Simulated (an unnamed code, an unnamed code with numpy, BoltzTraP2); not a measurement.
## Cd2SeS (invented, CuAu-ordered zincblende type): deformation potentials from strained cells

Wanted: volume and shear deformation potentials of Cd2SeS (invented, CuAu-ordered zincblende type), with elastic constants from the same runs. The cell was relaxed beforehand at this level; its volume lies 3.4 % over that of the starting entry.

Method: DFT PBE, scalar-relativistic, plane waves, PAW, in the unnamed code.

## 1. The starting structure

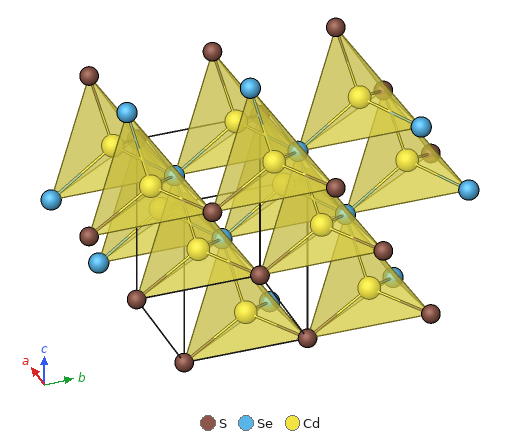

Start, viewed from a free direction; sulfur brown, selenium blue, cadmium yellow. 2×2×1 cells are drawn. Some periodic images of atoms are drawn too.

Coordinates:

```cif
data_structure
_symmetry_space_group_name_H-M 'P-4m2'
_symmetry_Int_Tables_number 115
_cell_length_a 4.2875
_cell_length_b 4.2875
_cell_length_c 6.0544
_cell_angle_alpha 90.000
_cell_angle_beta 90.000
_cell_angle_gamma 90.000
_cell_volume 111.30
loop_
_atom_site_label
_atom_site_type_symbol
_atom_site_symmetry_multiplicity
_atom_site_Wyckoff_symbol
_atom_site_fract_x
_atom_site_fract_y
_atom_site_fract_z
_atom_site_occupancy
S1 S 1 a 0.00000 0.00000 0.00000 1
Se1 Se 1 c 0.50000 0.50000 0.50000 1
Cd1 Cd 2 g 0.00000 0.50000 0.23799 1
```

## 2. Tight relaxation

The runs that follow take small differences, which need a base closer to rest than an ordinary relaxation gives.

input.yaml reads:

```yaml
crystal:
  lattice:
    - [4.2875434585, 0.0, 0.0]
    - [0.0, 4.2875434585, 0.0]
    - [0.0, 0.0, 6.0543513326]
  atoms:
    - { symbol: S, position: [0.0, 0.0, 0.0] }
    - { symbol: Se, position: [0.5, 0.5, 0.5] }
    - { symbol: Cd, position: [0.0, 0.5, 0.2379895273] }
    - { symbol: Cd, position: [0.5, 0.0, 0.7620104727] }
kpoints:
  mp_grid: { grid: [6, 6, 6] }
hamiltonian:
  xc: pbe
scf:
  occupations: { method: fixed }
output:
  forces: true
  stress: true
  eigenvalues: true
relax:
  adjacent_minimum: "off"
  f_tol: 0.001
  max_steps: 60
  cell: { stress_tol: 0.01 }
```

Command:

```
dft run input.yaml --threads 2 --pin off --max-ram 5120MiB --backend cpu --events-out ev --progress --plain --runs-dir out
```

Numbers of over 12 decimals in the logs are rounded to 6 here.

The log of the run:

```text
Engine: dft, x86_64-unknown-linux-gnu
Pseudopotentials: kind: paw
Pseudopotential: S, paw, valence charge 6, recommended cutoff 420 eV (normal), S.paw
Pseudopotential: Se, paw, valence charge 16, recommended cutoff 420 eV (normal), Se.paw
Pseudopotential: Cd, paw, valence charge 20, recommended cutoff 420 eV (normal), Cd.paw
Functional definition: PBE
  parameter kappa = 0.804
[...]
F+E_penalty+E_count = -22882.59884829 eV   max|allowed force component| = 5.006e-4 eV/Å   (the final SCF, on the basis selected at the relaxed cell)
  cell:  # Å, volume = 111.3061 Å³
    - [4.287100, 0.0, 0]
    - [0.0, 4.287100, 0.0]
    - [0, 0.0, 6.056083]
  atoms:
    - { symbol: S, position: [0, 0.0, 0.0] }
    - { symbol: Se, position: [0.5, 0.5, 0.500000] }
    - { symbol: Cd, position: [0, 0.5, 0.237972] }
    - { symbol: Cd, position: [0.5, 0.0, 0.762028] }
[key lines of the parts left out:]
SCF converged after 7 iterations
Free energy (F): -22882.598848 eV
Fermi energy:    6.544103 eV
P = ⅓ Tr σ = -0.0011 GPa (-0.011 kbar)
```

It took 33 s on 2 threads of Intel Xeon Platinum 8259CL at 2.50GHz (Skylake/Cascade Lake), shared host; peak memory 0.52 GiB; 64 s of CPU time.

Little changed from the start: no atom moved by 0.005 Å and no cell edge by 0.1 %.

Numbers from this step:

| Quantity | Value |
| --- | --- |
| free energy | -22882.5988 eV |
| pressure | -0.001126 GPa |
| energy per atom | -5720.6497 eV |
| volume per atom | 27.83 Å³ |
| VBM k | 0, 0, 0 |
| CBM k | 0, 0, 0 |
| gap on the ground-state mesh | 0.7106 eV |
| direct gap on the ground-state mesh | 0.7106 eV |

## 3. Curvature at the band edges

The curvature is taken from levels at small steps around each extremum, in 13 directions and at two step lengths.

input.yaml reads:

```yaml
crystal:
  lattice:
    - [4.2870995362, 0.0, 0.0]
    - [0.0, 4.2870995362, 0.0]
    - [0.0, 0.0, 6.056082642]
  atoms:
    - { symbol: S, position: [0.0, 0.0, 0.0] }
    - { symbol: Se, position: [0.5, 0.5, 0.5] }
    - { symbol: Cd, position: [0.0, 0.5, 0.2379723589] }
    - { symbol: Cd, position: [0.5, 0.0, 0.7620276411] }
kpoints:
  mp_grid: { grid: [6, 6, 6] }
hamiltonian:
  xc: pbe
scf:
  occupations: { method: gaussian, width: 0.01 }
  n_extra_bands: 10
output:
  eigenvalues: true
  eigenstates:
    kpoints:
      - [0.0, 0.0, 0.0]
      - [0.005458505, 0.0, 0.0]
      - [0.0, 0.005458505, 0.0]
      - [0.0, 0.0, 0.007710844]
      - [0.003859746, 0.003859746, 0.0]
      - [0.003859746, -0.003859746, 0.0]
      - [0.003859746, 0.0, 0.00545239]
      - [0.003859746, 0.0, -0.00545239]
      [... 151 more points cut here ...]
checkpoint:
  read: start.run
  write: ck
  compress: false
  write_wavefunctions: false
  write_every: 100000
```

The log of the run:

```text
Warning: checkpoint.read: basis.xc_grid differs: saved 2, current 1 (points along each axis for each point of the dense box; where the key is left out runs that use forces, runs that use the stress, dielectric runs by a finite field, finite-displacement phonons, runs of phonons.displacement_patterns under a GGA or a meta-GGA, phonons by method: dfpt, dielectric runs by the response, runs on support functions, runs on [...]
[...]
--- Band table (eV; the first three rows and the last of 40) ---
  k-point 0: bands = [... 27 lower, 4.7807, 6.5001, 6.5441, 6.5441, 7.2547, 9.9517, 10.4805, 12.7494, ... 6 higher]
  k-point 1: bands = [... 27 lower, 4.8713, 5.8319, 6.4107, 6.4107, 7.9791, 10.0461, 10.5070, 12.4108, ... 6 higher]
  k-point 2: bands = [... 27 lower, 5.1135, 5.1135, 6.0872, 6.0872, 8.9689, 10.1811, 10.6095, 11.7247, ... 6 higher]
  k-point 39: bands = [... 27 lower, 4.4070, 4.4929, 4.4929, 4.5651, 11.4800, 11.4800, 11.7953, 11.8773, ... 6 higher]
[key lines of the parts left out:]
SCF converged after 2 iterations
Free energy (F): -22882.598923 eV
Fermi energy:    6.899455 eV
```

The job ended after 36 s (2 threads; peak memory 0.66 GiB).

Numbers from this step:

* free energy: -22882.5989 eV
* gap: 0.7106 eV
* least direct gap at the extrema: 0.7106 eV

Principal masses from central differences at 0.008 and 0.03 1/Å; none where several bands meet, where no mass tensor could be fitted or where the gap at the point is too small for a parabola. Band extrema:

```tsv
band	point	k1	k2	k3	valleys in the zone	degeneracy	E - E_VBM (eV)	direct gap there (eV)	m1 (m_e)	m2 (m_e)	m3 (m_e)	DOS mass of one valley (m_e)	conductivity mass (m_e)	non-parabolicity (1/eV)
conduction	Γ	0	0	0	1	1	0.7106	0.7106	0.0801	0.0801	0.0826	0.0809	0.0809	1.3
valence	Γ	0	0	0	1	2	0	0.7106	-	-	-	-	-	-
valence	R	0	-0.5	-0.5	2	1	-0.4444	2.932	0.229	3.04	18.3	2.34	0.632	-
```

The refined gap is 0.711 eV, within a few meV of the value on the ground-state mesh.

## 4. Strained cell: uniform, +0.5 %

Uniform scaling of the cell gives the volume potentials and the stiffness against it.

The cell differs from the one that the last finished run ended in (a 4.287 → 4.309 Å, b 4.287 → 4.309 Å, c 6.056 → 6.086 Å).

input.yaml reads:

```yaml
crystal:
  lattice:
    - [4.3085350339, 0.0, 0.0]
    - [0.0, 4.3085350339, 0.0]
    - [0.0, 0.0, 6.0863630553]
  atoms:
    - { symbol: S, position: [0.0, 0.0, 0.0] }
    - { symbol: Se, position: [0.5, 0.5, 0.5] }
    - { symbol: Cd, position: [0.0, 0.5, 0.2379723589] }
    - { symbol: Cd, position: [0.5, 0.0, 0.7620276411] }
kpoints:
  mp_grid: { grid: [6, 6, 4] }
hamiltonian:
  xc: pbe
scf:
  occupations: { method: gaussian, width: 0.01 }
  n_extra_bands: 8
output:
  forces: true
  stress: true
  eigenvalues: true
  eigenstates: { kpoints: [[0.0, 0.0, 0.0], [0.0, 0.0, 0.0]] }
  write_potential: true
  volumetric_format: npy
relax:
  adjacent_minimum: "off"
  f_tol: 0.002
  max_steps: 30
```

The log of the run:

```text
[...]
k-point 29: bands = [... 27 lower, 4.2697, 4.3435, 4.3435, 4.4232, 11.2157, 11.2157, 11.5972, 11.6761, ... 4 higher]
--- Relaxed structure (3 steps of the walk, 3 accepted, 0 SCFs on fresh bases) ---
  F+E_penalty+E_count = -22882.59446941 eV   max|allowed force component| = 7.765e-6 eV/Å
  atoms:
    - { symbol: S, position: [0, 0.0, 0.0] }
    - { symbol: Se, position: [0.5, 0.5, 0.5] }
    - { symbol: Cd, position: [0, 0.5, 0.238100] }
    - { symbol: Cd, position: [0.5, 0.0, 0.761900] }
[key lines of the parts left out:]
SCF converged after 4 iterations
Free energy (F): -22882.594469 eV
Fermi energy:    6.684407 eV
P = ⅓ Tr σ = -0.7083 GPa (-7.083 kbar)
```

The job ended after 24 s (2 threads; peak memory 0.5 GiB).

Hardly anything moved in the relaxation; the energy changed by under 0.2 meV an atom.

From the run's Fermi level; bands 1 to 31 are filled. Levels at the listed points:

```tsv
k1	k2	k3	band 29 (eV)	band 30 (eV)	band 31 (eV)	band 32 (eV)	band 33 (eV)	band 34 (eV)
0	0	0	-0.3829	-0.3397	-0.3397	0.3396	3.091	3.574
0	0	0	-0.3829	-0.3397	-0.3397	0.3396	3.091	3.574
```

The pressure is -0.71 GPa.

## 5. Strained cell: uniform, -0.5 %

The same strain reversed: the difference of the two runs gives the linear term.

The cell differs from the one that the last finished run ended in (a 4.309 → 4.266 Å, b 4.309 → 4.266 Å, c 6.086 → 6.026 Å).

Edit input.yaml of step 4 so:

```diff
@@ -2,5 +2,5 @@
   lattice:
-    - [4.3085350339, 0.0, 0.0]
-    - [0.0, 4.3085350339, 0.0]
-    - [0.0, 0.0, 6.0863630553]
+    - [4.2656640385, 0.0, 0.0]
+    - [0.0, 4.2656640385, 0.0]
+    - [0.0, 0.0, 6.0258022288]
   atoms:
```

The log of the run:

```text
[...]
Crystal: 4 atoms, lattice volume = 109.645 Å³
Basis set: ecut = 420 eV, 2157 PW (Γ), exchange–correlation on 60×60×90 points (8 copies of the dense FFT grid, shifted against one another)
Bands: 39, of which v1, the nominal top of the filled ones, is band 31 counted from 1 (30 counted from 0)
Symmetry: 8 space group operations
[...]
k-point 29: bands = [... 27 lower, 4.5484, 4.6462, 4.6462, 4.7104, 11.7493, 11.7493, 11.9971, 12.0838, ... 4 higher]
--- Relaxed structure (3 steps of the walk, 3 accepted, 0 SCFs on fresh bases) ---
  F+E_penalty+E_count = -22882.59437980 eV   max|allowed force component| = 1.036e-5 eV/Å
  atoms:
    - { symbol: S, position: [0, 0.0, 0] }
    - { symbol: Se, position: [0.5, 0.5, 0.5] }
    - { symbol: Cd, position: [0, 0.5, 0.237871] }
    - { symbol: Cd, position: [0.5, 0.0, 0.762129] }
[key lines of the parts left out:]
SCF converged after 4 iterations
Free energy (F): -22882.594380 eV
Fermi energy:    7.119656 eV
P = ⅓ Tr σ = 0.7574 GPa (7.574 kbar)
```

It took 21 s on 2 threads; peak memory 0.46 GiB.

Hardly anything moved in the relaxation; the energy changed by under 0.2 meV an atom.

From the run's Fermi level; bands 1 to 31 are filled. Levels at the listed points:

```tsv
k1	k2	k3	band 29 (eV)	band 30 (eV)	band 31 (eV)	band 32 (eV)	band 33 (eV)	band 34 (eV)
0	0	0	-0.4151	-0.371	-0.371	0.3709	3.013	3.587
0	0	0	-0.4151	-0.371	-0.371	0.3709	3.013	3.587
```

The pressure is 0.76 GPa.

## 6. Strained cell: along x, +0.5 %

A stretch along x gives the potentials and stresses for that axis.

The cell differs from the one that the last finished run ended in (a 4.266 → 4.309 Å, b 4.266 → 4.287 Å, c 6.026 → 6.056 Å).

Edit input.yaml of step 5 so:

```diff
@@ -2,5 +2,5 @@
   lattice:
-    - [4.2656640385, 0.0, 0.0]
-    - [0.0, 4.2656640385, 0.0]
-    - [0.0, 0.0, 6.0258022288]
+    - [4.3085350339, 0.0, 0.0]
+    - [0.0, 4.2870995362, 0.0]
+    - [0.0, 0.0, 6.056082642]
   atoms:
```

The log of the run:

```text
[...]
Crystal: 4 atoms, lattice volume = 111.863 Å³
Basis set: ecut = 420 eV, 2173 PW (Γ), exchange–correlation on 60×60×90 points (8 copies of the dense FFT grid, shifted against one another)
Bands: 39, of which v1, the nominal top of the filled ones, is band 31 counted from 1 (30 counted from 0)
Symmetry: 4 space group operations
[...]
--- Relaxed structure (4 steps of the walk, 4 accepted, 0 SCFs on fresh bases) ---
  F+E_penalty+E_count = -22882.59755873 eV   max|allowed force component| = 2.484e-4 eV/Å
  atoms:
    - { symbol: S, position: [0, 0, -0.000482043] }
    - { symbol: Se, position: [0.5, 0.500000, 0.499501] }
    - { symbol: Cd, position: [0, 0.500000, 0.238493] }
    - { symbol: Cd, position: [0.5, 0, 0.762488] }
[key lines of the parts left out:]
SCF converged after 4 iterations
Free energy (F): -22882.597559 eV
Fermi energy:    6.831010 eV
P = ⅓ Tr σ = -0.2442 GPa (-2.442 kbar)
```

Elapsed: 42 s, on 2 threads; peak memory 0.53 GiB; 81 s of CPU time.

Hardly anything moved in the relaxation; the energy changed by under 0.2 meV an atom.

From the run's Fermi level; bands 1 to 31 are filled. Levels at the listed points:

```tsv
k1	k2	k3	band 29 (eV)	band 30 (eV)	band 31 (eV)	band 32 (eV)	band 33 (eV)	band 34 (eV)
0	0	0	-0.3926	-0.3665	-0.3463	0.3463	3.054	3.565
0	0	0	-0.3926	-0.3665	-0.3463	0.3463	3.054	3.565
```

## 7. Strained cell: along x, -0.5 %

The same strain reversed: the difference of the two runs gives the linear term.

The cell differs from the one that the last finished run ended in (a 4.309 → 4.266 Å).

Edit input.yaml of step 6 so:

```diff
@@ -2,3 +2,3 @@
   lattice:
-    - [4.3085350339, 0.0, 0.0]
+    - [4.2656640385, 0.0, 0.0]
     - [0.0, 4.2870995362, 0.0]
```

The log of the run:

```text
[...]
Crystal: 4 atoms, lattice volume = 110.750 Å³
Basis set: ecut = 420 eV, 2169 PW (Γ), exchange–correlation on 60×60×90 points (8 copies of the dense FFT grid, shifted against one another)
Bands: 39, of which v1, the nominal top of the filled ones, is band 31 counted from 1 (30 counted from 0)
[... 1 set-up line as in the run before ...]
[...]
--- Relaxed structure (4 steps of the walk, 4 accepted, 0 SCFs on fresh bases) ---
  F+E_penalty+E_count = -22882.59759731 eV   max|allowed force component| = 1.229e-3 eV/Å
  atoms:
    - { symbol: S, position: [1.2496953265060068e-19, 0.0, 0.000528564] }
    - { symbol: Se, position: [0.500000, 0.5, 0.500496] }
    - { symbol: Cd, position: [-1.2130988436644648e-19, 0.5, 0.237459] }
    - { symbol: Cd, position: [0.500000, 0.0, 0.761516] }
[key lines of the parts left out:]
SCF converged after 2 iterations
Free energy (F): -22882.597597 eV
Fermi energy:    6.979106 eV
P = ⅓ Tr σ = 0.2446 GPa (2.446 kbar)
```

Elapsed: 46 s, on 2 threads; peak memory 0.53 GiB; 89 s of CPU time.

No atom moved by 0.005 Å in the relaxation.

From the run's Fermi level; bands 1 to 31 are filled. Levels at the listed points:

```tsv
k1	k2	k3	band 29 (eV)	band 30 (eV)	band 31 (eV)	band 32 (eV)	band 33 (eV)	band 34 (eV)
0	0	0	-0.416	-0.3746	-0.3538	0.3538	3.035	3.593
0	0	0	-0.416	-0.3746	-0.3538	0.3538	3.035	3.593
```

## 8. Strained cell: along z, +0.5 %

A stretch along z gives the potentials and stresses for that axis.

The cell differs from the one that the last finished run ended in (a 4.266 → 4.287 Å, c 6.056 → 6.086 Å).

Edit input.yaml of step 7 so:

```diff
@@ -2,5 +2,5 @@
   lattice:
-    - [4.2656640385, 0.0, 0.0]
+    - [4.2870995362, 0.0, 0.0]
     - [0.0, 4.2870995362, 0.0]
-    - [0.0, 0.0, 6.056082642]
+    - [0.0, 0.0, 6.0863630553]
   atoms:
```

The log of the run:

```text
[...]
Crystal: 4 atoms, lattice volume = 111.863 Å³
Basis set: ecut = 420 eV, 2173 PW (Γ), exchange–correlation on 60×60×90 points (8 copies of the dense FFT grid, shifted against one another)
Bands: 39, of which v1, the nominal top of the filled ones, is band 31 counted from 1 (30 counted from 0)
[... 1 set-up line as in the run before ...]
[...]
k-point 29: bands = [... 27 lower, 4.3611, 4.4401, 4.4401, 4.5211, 11.3790, 11.3790, 11.7168, 11.7958, ... 4 higher]
--- Relaxed structure (3 steps of the walk, 3 accepted, 0 SCFs on fresh bases) ---
  F+E_penalty+E_count = -22882.59771961 eV   max|allowed force component| = 8.783e-6 eV/Å
  atoms:
    - { symbol: S, position: [0, 0.0, 0.0] }
    - { symbol: Se, position: [0.5, 0.5, 0.5] }
    - { symbol: Cd, position: [0, 0.5, 0.238077] }
    - { symbol: Cd, position: [0.5, 0.0, 0.761923] }
[key lines of the parts left out:]
SCF converged after 4 iterations
Free energy (F): -22882.597720 eV
Fermi energy:    6.830315 eV
P = ⅓ Tr σ = -0.2432 GPa (-2.432 kbar)
```

Elapsed: 24 s, on 2 threads; peak memory 0.49 GiB.

From the run's Fermi level; bands 1 to 31 are filled. Levels at the listed points:

```tsv
k1	k2	k3	band 29 (eV)	band 30 (eV)	band 31 (eV)	band 32 (eV)	band 33 (eV)	band 34 (eV)
0	0	0	-0.4062	-0.3474	-0.3474	0.3473	3.072	3.603
0	0	0	-0.4062	-0.3474	-0.3474	0.3473	3.072	3.603
```

## 9. Strained cell: along z, -0.5 %

The opposite sign, so that central differences cancel the even orders.

The cell differs from the one that the last finished run ended in (c 6.086 → 6.026 Å).

Edit input.yaml of step 8 so:

```diff
@@ -4,3 +4,3 @@
     - [0.0, 4.2870995362, 0.0]
-    - [0.0, 0.0, 6.0863630553]
+    - [0.0, 0.0, 6.0258022288]
   atoms:
```

The log of the run:

```text
[...]
Crystal: 4 atoms, lattice volume = 110.750 Å³
Basis set: ecut = 420 eV, 2165 PW (Γ), exchange–correlation on 60×60×90 points (8 copies of the dense FFT grid, shifted against one another)
Bands: 39, of which v1, the nominal top of the filled ones, is band 31 counted from 1 (30 counted from 0)
[... 1 set-up line as in the run before ...]
[...]
k-point 29: bands = [... 27 lower, 4.4542, 4.5469, 4.5469, 4.6103, 11.5821, 11.5821, 11.8753, 11.9602, ... 4 higher]
--- Relaxed structure (2 steps of the walk, 2 accepted, 0 SCFs on fresh bases) ---
  F+E_penalty+E_count = -22882.59767135 eV   max|allowed force component| = 1.680e-3 eV/Å
  atoms:
    - { symbol: S, position: [0, 0.0, 0] }
    - { symbol: Se, position: [0.5, 0.5, 0.5] }
    - { symbol: Cd, position: [0, 0.5, 0.237857] }
    - { symbol: Cd, position: [0.5, 0.0, 0.762143] }
[key lines of the parts left out:]
SCF converged after 5 iterations
Free energy (F): -22882.597671 eV
Fermi energy:    6.969691 eV
P = ⅓ Tr σ = 0.2434 GPa (2.434 kbar)
```

The job ended after 16 s (2 threads; peak memory 0.48 GiB; 31 s of CPU time).

From the run's Fermi level; bands 1 to 31 are filled. Levels at the listed points:

```tsv
k1	k2	k3	band 29 (eV)	band 30 (eV)	band 31 (eV)	band 32 (eV)	band 33 (eV)	band 34 (eV)
0	0	0	-0.3919	-0.3631	-0.3631	0.363	3.032	3.559
0	0	0	-0.3919	-0.3631	-0.3631	0.363	3.032	3.559
```

## 10. Deformation potentials

Levels of different cells share no zero. Differences between bands need none; single edges are taken against the potential at the nuclei and a deep semicore band.

This step: DFT PBE, scalar-relativistic, plane waves, PAW (unnamed code with numpy post-processing).

This step gave:

```yaml
modulus_for_uniform_scaling_voigt: 48.9 GPa
conduction_volume_potential: -3.569 eV, from the deepest semicore band
valence_volume_potential: -1.483 eV, from the deepest semicore band
longitudinal_constants: 75.7, 75.7, 60.9 GPa, along x, y and z of the run's Cartesian frame, ions relaxed
bulk_modulus: 48.9 GPa
volume_deformation_potential_of_the_gap: -2.085 eV, dE_gap/dlnV
pressure_coefficient_of_the_gap: 42.7 meV/GPa
```

Central differences at +-0.005; hydro per unit volume strain; mean over a degenerate set; potential at the nuclei: smooth potential under a Gaussian of 0.2 Å, mean over atoms; neither reference gives absolute potentials; axial rows are left out, since a level close to the edge can cross it under strain. Deformation, by row:

```tsv
strain	band	point	kx (Å⁻¹)	ky (Å⁻¹)	kz (Å⁻¹)	dE/d(strain), from the electrostatic potential at the nuclei (eV)	the same from the deepest semicore band (eV)	lowest branch less the mean (eV)	highest branch less the mean (eV)
hydro	conduction	Γ	0	0	0	-3.955	-3.569	-	-
hydro	valence	Γ	0	0	0	-1.87	-1.483	0	0
```

One per cent more volume, by uniform scaling, moves the gap of 0.71 eV by -21 meV.

## 11. Results

| Property | Result |
| --- | --- |
| modulus for uniform scaling (Voigt) | 48.9 GPa |
| conduction volume potential | -3.569 eV, from the deepest semicore band |
| valence volume potential | -1.483 eV, from the deepest semicore band |
| longitudinal constants | 75.7, 75.7, 60.9 GPa, along x, y and z of the run's Cartesian frame, ions relaxed |
| bulk modulus | 48.9 GPa |
| volume deformation potential of the gap | -2.085 eV, dE_gap/dlnV |
| pressure coefficient of the gap | 42.7 meV/GPa |

What this shows: The gap changes by -2.08 eV per unit of uniform volume strain, and by 43 meV per GPa of hydrostatic pressure. Uniform shrinking of the cell opens the gap. Differences between bands need no reference. Shifts of a single edge depend on the reference, and neither one used here is absolute. Spin–orbit coupling is left out, which can shift and split bands of the heavier elements. The structure was built on a prototype and is not known to exist; its stability against other structures was not tested.

[Launcher and loader lines and one remark on files are left out of these logs.]

[Logs are printed without paths, hosts, clocks, repeated set-up lines and the standing remarks that a program may print on its own settings, such as how far it seeks lower states.]

[Hosts, paths, dates, database ids (printed as entryN), source tags and the programs' standing remarks are cut or masked in the printed files.]
